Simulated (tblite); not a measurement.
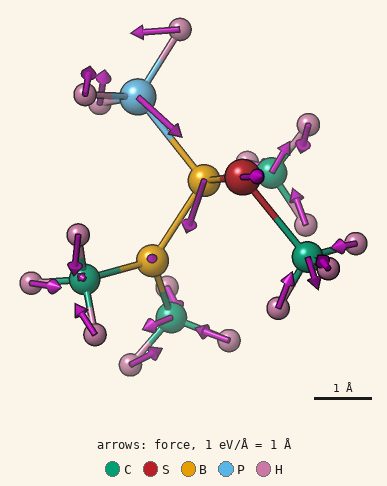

Starting geometry of C4H15B2PS with the computed forces as purple arrows. A ball-and-stick model, seen at a tilt.

Theory: GFN2-xTB geometry optimisation, gas phase in tblite 0.8.0. 

Is this structure relaxed? If not, where do the atoms go?

Answer. It isn't relaxed: the largest force vector, on a B atom, is 1.35 eV/Å. The final displacements have little in common with the starting forces (cosine between the two patterns 0.17). An H atom moves most after the best rigid fit: 2.02 Å. Largest moves by element: H 2.02 Å, S 1.46 Å, C 1.06 Å, P 0.94 Å, B 0.56 Å. Among the contacts that change: P–S 3.077 → 2.730 Å, B–P 1.907 → 1.988 Å, B–S 1.896 → 1.960 Å, H–P 1.410 → 1.379 Å. Among the angles between lasting bonds that change: B–P–H 109.6° → 133.0°, S–B–P 108.0° → 87.5°, H–P–H 109.5° → 95.7°. Among other motions, groups turn about B–S by about 100°, B–B by about 65°, B–C by about 30°. The energy falls by 18.8 kcal/mol in 275 geometry steps. The run took 4.7 s on 1 thread of Arm Neoverse N1, on a shared host.
